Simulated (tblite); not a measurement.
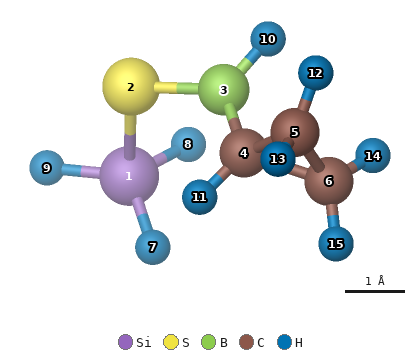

*The structure (ball-and-stick view, seen at a tilt; atoms are numbered from 1 in the order of the input).*

Bond lengths as drawn: B–C 1.54 Å, B–H 1.17 Å, B–S 1.76 Å, C–C 1.48 to 1.53 Å, C–H 1.08 to 1.09 Å, H–Si 1.45 to 1.46 Å and S–Si 2.28 Å.

# C3H9BSSi (charge +1): frequency calculation

C3H9BSSi, charge +1, multiplicity 2, SMILES [SiH3][S+]BC1CC1, computed with GFN2-xTB harmonic vibrations, gas phase (tblite 0.8.0).

It belongs to a series of runs on one base structure; here: electron removed.

### The input
```
{"job": {"kind": "ir", "xc": "GFN2-xTB", "basis": "xTB"}, "charge": 1, "multiplicity": 2}
Si     3.037691     0.584290     0.730007
S      1.591177    -1.132313     1.101868
B      0.244131    -1.013065    -0.031442
C     -0.933087    -0.050599     0.205917
C     -2.348149    -0.457095    -0.188628
C     -1.650386     0.568489    -0.993836
H      2.140007     1.733053     0.809949
H      3.517849     0.286039    -0.613203
H      3.928820     0.342663     1.850561
H      0.218779    -1.751811    -0.936423
H     -0.884118     0.582322     1.085915
H     -2.498053    -1.430199    -0.628902
H     -3.129300    -0.163616     0.495642
H     -1.321094     0.300876    -1.985384
H     -1.918681     1.608956    -0.888024
```

The first line tells a small driver script what to run in tblite; the rest is the geometry in Å.

Launch command:
```bash
OMP_NUM_THREADS=1 python <driver script> task.json out
```

### The program's output
```
mode    cm-1     km/mol
  1       9.0      1.80
  2      20.8      0.03
  3      49.3      1.04
  4     113.1      2.39
  5     189.5      1.55
  6     282.2      3.07
  7     293.6      0.52
  8     353.9     60.12
  9     505.6     31.17
 10     529.4     29.41
 11     624.1     46.95
 12     688.0    116.69
 13     704.6    145.15
 14     715.1     50.40
 15     753.0    307.48
 16     778.9     27.04
 17     848.9      8.84
 18     865.8      8.78
 19     871.8     18.67
 20     912.6      0.43
 21     946.6      9.79
 22    1035.6     20.39
 23    1049.5     11.17
 24    1073.0      1.09
 25    1090.1      1.96
 26    1125.5      5.24
 27    1232.4     56.34
 28    1309.4      1.64
 29    1413.4     11.56
 30    1456.7      1.06
 31    2313.4    113.19
 32    2338.2     88.97
 33    2392.9     75.77
 34    2630.5      3.91
 35    3030.9     10.72
 36    3093.4      5.02
 37    3099.7      3.76
 38    3108.9      0.71
 39    3123.5      4.05
```

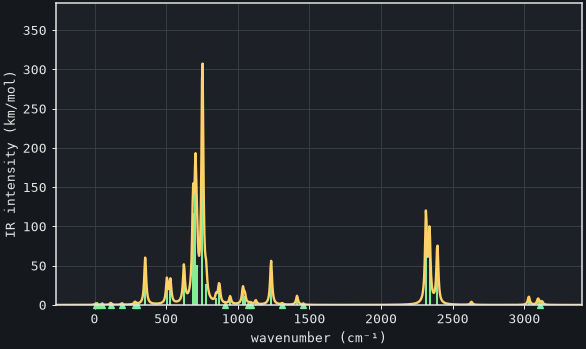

*Harmonic infrared spectrum, unscaled: sticks (degenerate modes added up, dark ones marked on the axis) with a Lorentzian envelope of 16 cm⁻¹ full width, scaled to the tallest stick.*

39 modes from 9 to 3124 cm⁻¹, none imaginary. The strongest line is at 753 cm⁻¹ (307 km/mol).

### Results in brief

```tsv
quantity	value
outcome	converged
total energy	−456.3013 eV
zero-point energy	67.1510 kcal/mol
hardware	1 CPU thread, shared host
peak memory	0.18 GiB
```

Cost: the GFN2-xTB harmonic vibrations run behind this (15 atoms in its input) took 0.41 s (wall time) on one thread of Arm Neoverse V2. The machine was shared with other jobs.
